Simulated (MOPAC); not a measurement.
Geometry relaxation, with input and output: CH6ClFSi2 (charge +1) (part 1 of 2)

The run: geometry relaxation of CH6ClFSi2, charge +1, multiplicity 2. Method and program: PM6-D3H4, unrestricted, dispersion D3H4 (MOPAC 23.2.5).

The geometry was optimised with PM6-D3H4.

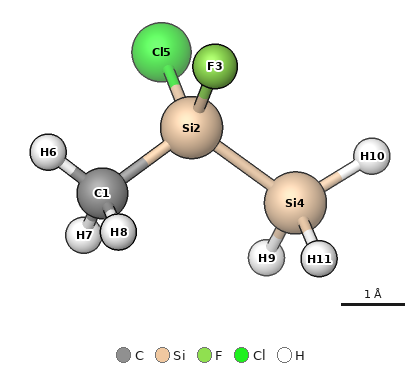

**Figure 1.** The input geometry (ball-and-stick view, seen at a tilt; atoms are numbered from 1 in the order of the input).

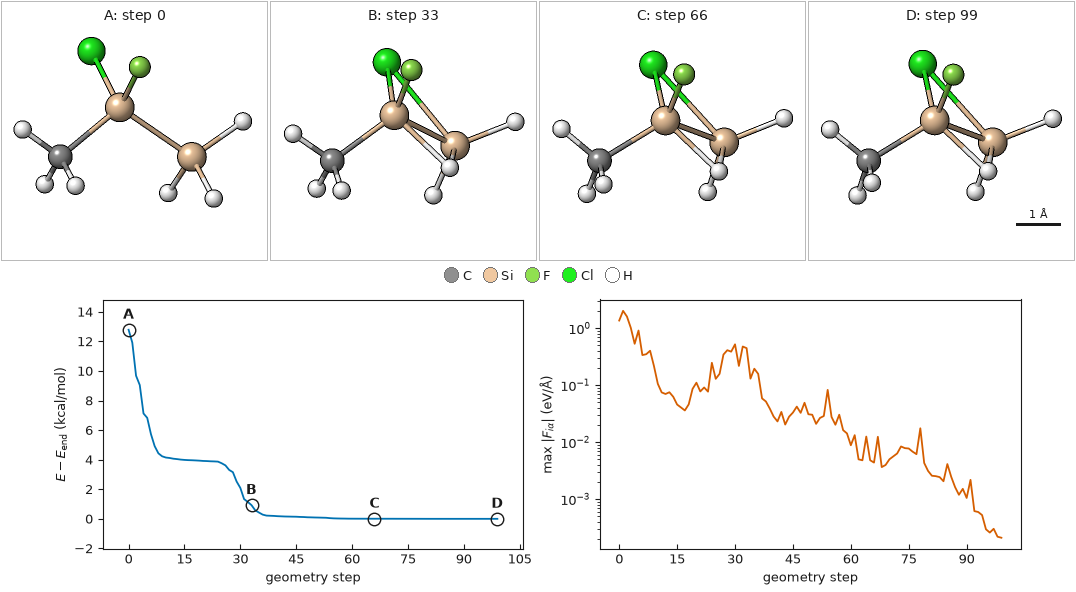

**Figure 2.** Frames of the relaxation (ball-and-stick view, seen at a tilt) above the curves, on which the letters mark them (steps are counted from 0).

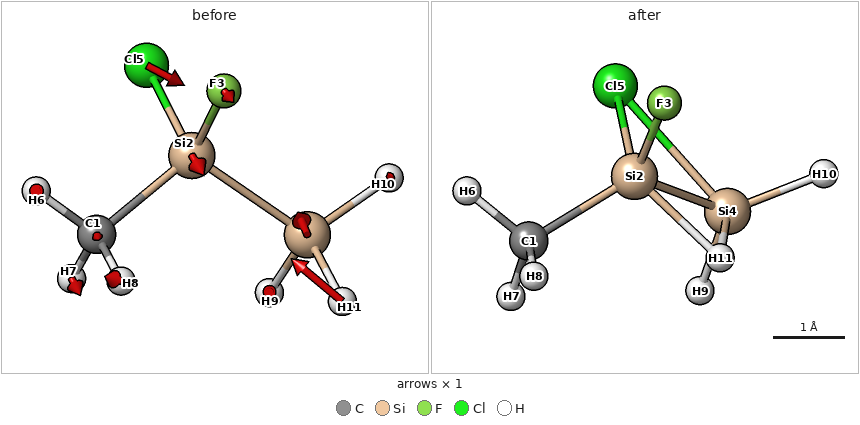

**Figure 3.** Before (left) and after (right) the relaxation, at one scale (ball-and-stick view, seen at a tilt). The red arrows give the displacements, at true length. Over 99 geometry steps the energy falls by 12.8 kcal/mol. The largest force component goes from 1.4 to 0.00021 eV/Å. H11 moves most after the best rigid fit: 0.97 Å. Largest moves by element: H 0.97 Å, Cl 0.63 Å, Si 0.60 Å, F 0.27 Å, C 0.13 Å. Distances before and after: Si2–H11 3.000 → 1.684 Å, Si4–Cl5 3.404 → 2.408 Å, Si4–H11 1.504 → 1.713 Å, Si2–Cl5 2.042 → 2.169 Å. New bonds form: Si2–H11 (3.00 → 1.68 Å), Si4–Cl5 (3.40 → 2.41 Å). Among the angles that change: Si2–Si4–H11 111.0° → 52.9°, Si4–Si2–Cl5 110.0° → 70.1°, C1–Si2–Si4 110.3° → 124.9°. (Atoms are counted from 1 in the order of the input.)

These pictures come from the run below.

### The input (calc.mop)
```
PM6-D3H4 CYCLES=200 CHARGE=1 GNORM=0.01 DOUBLET UHF AUX(PRECISION=9) THREADS=1
CH6ClFSi2, PM6-D3H4

C      0.000000 +1     0.000000 +1     0.000000 +1
Si     1.843618 +1     0.000000 +1     0.000000 +1
F      2.370478 +1     1.494966 +1     0.000000 +1
Si     2.577310 +1    -1.021237 +1     1.697611 +1
Cl     2.589198 +1    -0.847465 +1    -1.701966 +1
H     -0.366493 +1     0.548364 +1    -0.905940 +1
H     -0.383339 +1    -1.051930 +1    -0.037318 +1
H     -0.400217 +1     0.514098 +1     0.910949 +1
H      2.026271 +1    -2.420023 +1     1.592715 +1
H      4.073172 +1    -1.105876 +1     1.796578 +1
H      2.046692 +1    -0.409554 +1     2.965035 +1
```

Command:
```bash
mopac calc.mop
```

### Log
```
MOPAC v23.2.5
PM6-D3H4 CALCULATION RESULTS

 *  PM6-D3H4   - CORRECT DISPERSION AND HYDROGEN BOND TERMS USING THE D3H4 METHOD
 *  DOUBLET    - SPIN STATE DEFINED AS A DOUBLET
 *  UHF        - UNRESTRICTED HARTREE-FOCK CALCULATION
 *
 *
 *
 *                 CHARGE ON SYSTEM = +1
 *
 *
 *
 *  THREADS=1  - MULTI-THREADING NOT USED
 *  CYCLES=    - DO A MAXIMUM OF 200 STEPS
 *  GNORM      - EXIT WHEN GRADIENT NORM DROPS BELOW 0.010
 *  AUX        - OUTPUT AUXILIARY INFORMATION
PM6-D3H4 CYCLES=200 CHARGE=1 GNORM=0.01 DOUBLET UHF AUX(PRECISION=9) THREADS=1
 CH6ClFSi2, PM6-D3H4

   ATOM   CHEMICAL          X               Y               Z
  NUMBER   SYMBOL      (ANGSTROMS)     (ANGSTROMS)     (ANGSTROMS)

     1       C          0.00000000  *   0.00000000  *   0.00000000  *
     2      Si          1.84361800  *   0.00000000  *   0.00000000  *
     3       F          2.37047800  *   1.49496600  *   0.00000000  *
     4      Si          2.57731000  *  -1.02123700  *   1.69761100  *
     5      Cl          2.58919800  *  -0.84746500  *  -1.70196600  *
     6       H         -0.36649300  *   0.54836400  *  -0.90594000  *
     7       H         -0.38333900  *  -1.05193000  *  -0.03731800  *
     8       H         -0.40021700  *   0.51409800  *   0.91094900  *
     9       H          2.02627100  *  -2.42002300  *   1.59271500  *
    10       H          4.07317200  *  -1.10587600  *   1.79657800  *
    11       H          2.04669200  *  -0.40955400  *   2.96503500  *

          CARTESIAN COORDINATES

    NO.       ATOM           X           Y           Z

     1         C          0.0000      0.0000      0.0000
     2        Si          1.8436      0.0000      0.0000
     3         F          2.3705      1.4950      0.0000
     4        Si          2.5773     -1.0212      1.6976
     5        Cl          2.5892     -0.8475     -1.7020
     6         H         -0.3665      0.5484     -0.9059
     7         H         -0.3833     -1.0519     -0.0373
     8         H         -0.4002      0.5141      0.9109
     9         H          2.0263     -2.4200      1.5927
    10         H          4.0732     -1.1059      1.7966
    11         H          2.0467     -0.4096      2.9650

           Empirical Formula: C H6 Si2 F Cl  =    11 atoms

      MOLECULAR POINT GROUP   :   C1

 DOUBLET STATE CALCULATION

          UHF CALCULATION, NO. OF ALPHA ELECTRONS =   16
                           NO. OF BETA  ELECTRONS =   15

          Geometry optimization using EF

          DIAGONAL MATRIX USED AS START HESSIAN

 CYCLE:     1 TIME:   0.023 TIME LEFT:  2.00D  GRAD.:    64.506 HEAT:  64.60757
 CYCLE:     2 TIME:   0.008 TIME LEFT:  2.00D  GRAD.:    90.697 HEAT:  63.73128
 CYCLE:     3 TIME:   0.016 TIME LEFT:  2.00D  GRAD.:    64.194 HEAT:  61.49993
 CYCLE:     4 TIME:   0.008 TIME LEFT:  2.00D  GRAD.:    58.093 HEAT:  60.86516
 CYCLE:     5 TIME:   0.008 TIME LEFT:  2.00D  GRAD.:    28.476 HEAT:  58.94598
 CYCLE:     6 TIME:   0.016 TIME LEFT:  2.00D  GRAD.:    38.037 HEAT:  58.64774
 CYCLE:     7 TIME:   0.008 TIME LEFT:  2.00D  GRAD.:    17.569 HEAT:  57.54985
 CYCLE:     8 TIME:   0.008 TIME LEFT:  2.00D  GRAD.:    20.243 HEAT:  56.73465
 CYCLE:     9 TIME:   0.008 TIME LEFT:  2.00D  GRAD.:    19.300 HEAT:  56.24907
 CYCLE:    10 TIME:   0.016 TIME LEFT:  2.00D  GRAD.:    10.384 HEAT:  56.04887
 CYCLE:    11 TIME:   0.008 TIME LEFT:  2.00D  GRAD.:     4.693 HEAT:  55.96469
 CYCLE:    12 TIME:   0.008 TIME LEFT:  2.00D  GRAD.:     4.131 HEAT:  55.93486
 CYCLE:    13 TIME:   0.008 TIME LEFT:  2.00D  GRAD.:     3.781 HEAT:  55.88649
 CYCLE:    14 TIME:   0.008 TIME LEFT:  2.00D  GRAD.:     3.519 HEAT:  55.85908
 CYCLE:    15 TIME:   0.016 TIME LEFT:  2.00D  GRAD.:     2.947 HEAT:  55.82562
 CYCLE:    16 TIME:   0.008 TIME LEFT:  2.00D  GRAD.:     2.604 HEAT:  55.80391
 CYCLE:    17 TIME:   0.008 TIME LEFT:  2.00D  GRAD.:     1.997 HEAT:  55.78889
 CYCLE:    18 TIME:   0.008 TIME LEFT:  2.00D  GRAD.:     1.697 HEAT:  55.78095
 CYCLE:    19 TIME:   0.016 TIME LEFT:  2.00D  GRAD.:     2.142 HEAT:  55.76880
 CYCLE:    20 TIME:   0.008 TIME LEFT:  2.00D  GRAD.:     2.845 HEAT:  55.75456
 CYCLE:    21 TIME:   0.008 TIME LEFT:  2.00D  GRAD.:     3.211 HEAT:  55.73458
 CYCLE:    22 TIME:   0.008 TIME LEFT:  2.00D  GRAD.:     2.415 HEAT:  55.72537
 CYCLE:    23 TIME:   0.016 TIME LEFT:  2.00D  GRAD.:     3.077 HEAT:  55.71029
 CYCLE:    24 TIME:   0.008 TIME LEFT:  2.00D  GRAD.:     2.593 HEAT:  55.70198
 CYCLE:    25 TIME:   0.016 TIME LEFT:  2.00D  GRAD.:    12.270 HEAT:  55.68800
 CYCLE:    26 TIME:   0.008 TIME LEFT:  2.00D  GRAD.:     6.379 HEAT:  55.57596
 CYCLE:    27 TIME:   0.008 TIME LEFT:  2.00D  GRAD.:     6.532 HEAT:  55.43397
 CYCLE:    28 TIME:   0.023 TIME LEFT:  2.00D  GRAD.:    16.147 HEAT:  55.12666
 CYCLE:    29 TIME:   0.031 TIME LEFT:  2.00D  GRAD.:    21.986 HEAT:  54.97328
 CYCLE:    30 TIME:   0.016 TIME LEFT:  2.00D  GRAD.:    20.125 HEAT:  54.34242
 CYCLE:    31 TIME:   0.023 TIME LEFT:  2.00D  GRAD.:    25.254 HEAT:  53.90908
 CYCLE:    32 TIME:   0.008 TIME LEFT:  2.00D  GRAD.:    11.190 HEAT:  53.15523
 CYCLE:    33 TIME:   0.016 TIME LEFT:  2.00D  GRAD.:    21.228 HEAT:  52.96150
 CYCLE:    34 TIME:   0.016 TIME LEFT:  2.00D  GRAD.:    22.327 HEAT:  52.74398
 CYCLE:    35 TIME:   0.016 TIME LEFT:  2.00D  GRAD.:     6.925 HEAT:  52.39469
 CYCLE:    36 TIME:   0.008 TIME LEFT:  2.00D  GRAD.:    10.035 HEAT:  52.24358
 CYCLE:    37 TIME:   0.008 TIME LEFT:  2.00D  GRAD.:     7.287 HEAT:  52.10307
 CYCLE:    38 TIME:   0.016 TIME LEFT:  2.00D  GRAD.:     3.424 HEAT:  52.03832
 CYCLE:    39 TIME:   0.008 TIME LEFT:  2.00D  GRAD.:     3.036 HEAT:  52.02669
 CYCLE:    40 TIME:   0.008 TIME LEFT:  2.00D  GRAD.:     2.329 HEAT:  52.01583
 CYCLE:    41 TIME:   0.008 TIME LEFT:  2.00D  GRAD.:     1.886 HEAT:  51.99772
 CYCLE:    42 TIME:   0.016 TIME LEFT:  2.00D  GRAD.:     1.647 HEAT:  51.98692
 CYCLE:    43 TIME:   0.008 TIME LEFT:  2.00D  GRAD.:     1.695 HEAT:  51.97652
 CYCLE:    44 TIME:   0.008 TIME LEFT:  2.00D  GRAD.:     1.321 HEAT:  51.97168
 CYCLE:    45 TIME:   0.008 TIME LEFT:  2.00D  GRAD.:     1.558 HEAT:  51.96559
 CYCLE:    46 TIME:   0.016 TIME LEFT:  2.00D  GRAD.:     1.483 HEAT:  51.96143
 CYCLE:    47 TIME:   0.008 TIME LEFT:  2.00D  GRAD.:     2.545 HEAT:  51.94728
 CYCLE:    48 TIME:   0.008 TIME LEFT:  2.00D  GRAD.:     2.046 HEAT:  51.94033
 CYCLE:    49 TIME:   0.023 TIME LEFT:  2.00D  GRAD.:     3.010 HEAT:  51.92408
 CYCLE:    50 TIME:   0.016 TIME LEFT:  2.00D  GRAD.:     2.030 HEAT:  51.91798
 CYCLE:    51 TIME:   0.008 TIME LEFT:  2.00D  GRAD.:     1.810 HEAT:  51.91018
 CYCLE:    52 TIME:   0.008 TIME LEFT:  2.00D  GRAD.:     1.398 HEAT:  51.90423
 CYCLE:    53 TIME:   0.016 TIME LEFT:  2.00D  GRAD.:     1.641 HEAT:  51.89709
 CYCLE:    54 TIME:   0.008 TIME LEFT:  2.00D  GRAD.:     1.585 HEAT:  51.89079
 CYCLE:    55 TIME:   0.016 TIME LEFT:  2.00D  GRAD.:     3.717 HEAT:  51.86626
 CYCLE:    56 TIME:   0.008 TIME LEFT:  2.00D  GRAD.:     1.997 HEAT:  51.85089
 CYCLE:    57 TIME:   0.008 TIME LEFT:  2.00D  GRAD.:     1.208 HEAT:  51.84364
 CYCLE:    58 TIME:   0.016 TIME LEFT:  2.00D  GRAD.:     1.736 HEAT:  51.83809
 CYCLE:    59 TIME:   0.008 TIME LEFT:  2.00D  GRAD.:     1.167 HEAT:  51.83497
 CYCLE:    60 TIME:   0.016 TIME LEFT:  2.00D  GRAD.:     0.874 HEAT:  51.83030
 CYCLE:    61 TIME:   0.008 TIME LEFT:  2.00D  GRAD.:     0.582 HEAT:  51.82865
 CYCLE:    62 TIME:   0.008 TIME LEFT:  2.00D  GRAD.:     0.703 HEAT:  51.82778
 CYCLE:    63 TIME:   0.016 TIME LEFT:  2.00D  GRAD.:     0.287 HEAT:  51.82713
 CYCLE:    64 TIME:   0.008 TIME LEFT:  2.00D  GRAD.:     0.264 HEAT:  51.82700
 CYCLE:    65 TIME:   0.008 TIME LEFT:  2.00D  GRAD.:     0.690 HEAT:  51.82695
 CYCLE:    66 TIME:   0.016 TIME LEFT:  2.00D  GRAD.:     0.361 HEAT:  51.82600
 CYCLE:    67 TIME:   0.008 TIME LEFT:  2.00D  GRAD.:     0.291 HEAT:  51.82559
 CYCLE:    68 TIME:   0.008 TIME LEFT:  2.00D  GRAD.:     0.884 HEAT:  51.82704
 CYCLE:    69 TIME:   0.008 TIME LEFT:  2.00D  GRAD.:     0.221 HEAT:  51.82485
 CYCLE:    70 TIME:   0.016 TIME LEFT:  2.00D  GRAD.:     0.235 HEAT:  51.82478
 CYCLE:    71 TIME:   0.008 TIME LEFT:  2.00D  GRAD.:     0.296 HEAT:  51.82458
 CYCLE:    72 TIME:   0.008 TIME LEFT:  2.00D  GRAD.:     0.313 HEAT:  51.82438
 CYCLE:    73 TIME:   0.016 TIME LEFT:  2.00D  GRAD.:     0.362 HEAT:  51.82352
 CYCLE:    74 TIME:   0.008 TIME LEFT:  2.00D  GRAD.:     0.452 HEAT:  51.82308
 CYCLE:    75 TIME:   0.008 TIME LEFT:  2.00D  GRAD.:     0.411 HEAT:  51.82261
 CYCLE:    76 TIME:   0.016 TIME LEFT:  2.00D  GRAD.:     0.477 HEAT:  51.82238
 CYCLE:    77 TIME:   0.008 TIME LEFT:  2.00D  GRAD.:     0.343 HEAT:  51.82193
 CYCLE:    78 TIME:   0.008 TIME LEFT:  2.00D  GRAD.:     0.325 HEAT:  51.82163
 CYCLE:    79 TIME:   0.016 TIME LEFT:  2.00D  GRAD.:     0.776 HEAT:  51.82101
 CYCLE:    80 TIME:   0.008 TIME LEFT:  2.00D  GRAD.:     0.267 HEAT:  51.82023
 CYCLE:    81 TIME:   0.008 TIME LEFT:  2.00D  GRAD.:     0.174 HEAT:  51.81968
 CYCLE:    82 TIME:   0.016 TIME LEFT:  2.00D  GRAD.:     0.143 HEAT:  51.81921
 CYCLE:    83 TIME:   0.008 TIME LEFT:  2.00D  GRAD.:     0.117 HEAT:  51.81911
 CYCLE:    84 TIME:   0.008 TIME LEFT:  2.00D  GRAD.:     0.104 HEAT:  51.81908
 CYCLE:    85 TIME:   0.008 TIME LEFT:  2.00D  GRAD.:     0.100 HEAT:  51.81905
 CYCLE:    86 TIME:   0.016 TIME LEFT:  2.00D  GRAD.:     0.210 HEAT:  51.81911
 CYCLE:    87 TIME:   0.008 TIME LEFT:  2.00D  GRAD.:     0.107 HEAT:  51.81896
 CYCLE:    88 TIME:   0.008 TIME LEFT:  2.00D  GRAD.:     0.068 HEAT:  51.81892
 CYCLE:    89 TIME:   0.008 TIME LEFT:  2.00D  GRAD.:     0.069 HEAT:  51.81887
 CYCLE:    90 TIME:   0.016 TIME LEFT:  2.00D  GRAD.:     0.078 HEAT:  51.81883
 CYCLE:    91 TIME:   0.008 TIME LEFT:  2.00D  GRAD.:     0.054 HEAT:  51.81883
 CYCLE:    92 TIME:   0.008 TIME LEFT:  2.00D  GRAD.:     0.093 HEAT:  51.81885
 CYCLE:    93 TIME:   0.008 TIME LEFT:  2.00D  GRAD.:     0.028 HEAT:  51.81882
 CYCLE:    94 TIME:   0.008 TIME LEFT:  2.00D  GRAD.:     0.033 HEAT:  51.81880
 CYCLE:    95 TIME:   0.008 TIME LEFT:  2.00D  GRAD.:     0.029 HEAT:  51.81879
 CYCLE:    96 TIME:   0.016 TIME LEFT:  2.00D  GRAD.:     0.018 HEAT:  51.81878
 CYCLE:    97 TIME:   0.008 TIME LEFT:  2.00D  GRAD.:     0.014 HEAT:  51.81877
 CYCLE:    98 TIME:   0.008 TIME LEFT:  2.00D  GRAD.:     0.015 HEAT:  51.81877
 CYCLE:    99 TIME:   0.008 TIME LEFT:  2.00D  GRAD.:     0.010 HEAT:  51.81877
 CYCLE:   100 TIME:   0.008 TIME LEFT:  2.00D  GRAD.:     0.010 HEAT:  51.81877

     GRADIENT =  0.00993 IS LESS THAN CUTOFF =  0.01000

 -------------------------------------------------------------------------------
 PM6-D3H4 CYCLES=200 CHARGE=1 GNORM=0.01 DOUBLET UHF AUX(PRECISION=9) THREADS=1
 CH6ClFSi2, PM6-D3H4

     GEOMETRY OPTIMISED USING EIGENVECTOR FOLLOWING (EF).
     SCF FIELD WAS ACHIEVED

                              PM6-D3H4 CALCULATION

          FINAL HEAT OF FORMATION =         51.81877 KCAL/MOL =     216.80972 KJ/MOL

          COSMO AREA              =        143.16 SQUARE ANGSTROMS
          COSMO VOLUME            =        143.09 CUBIC ANGSTROMS

          GRADIENT NORM           =          0.00993          =       0.00299 PER ATOM
          IONIZATION POTENTIAL    =         12.284149 EV
          ALPHA SOMO LUMO (EV)    =        -12.284 -5.462
          BETA  SOMO LUMO (EV)    =        -15.480 -6.304
          NO. OF ALPHA ELECTRONS  =         16
          NO. OF BETA  ELECTRONS  =         15
          MOLECULAR WEIGHT        =        128.6808         POINT GROUP:  C1

          MOLECULAR DIMENSIONS (Angstroms)

            Atom       Atom       Distance
            H    10    H     6     5.44874
            F     3    H     9     4.05101
           Cl     5    H     8     3.59708

          SCF CALCULATIONS        =        107

          WALL-CLOCK TIME         =      1.117 SECONDS
          COMPUTATION TIME        =      1.114 SECONDS
```
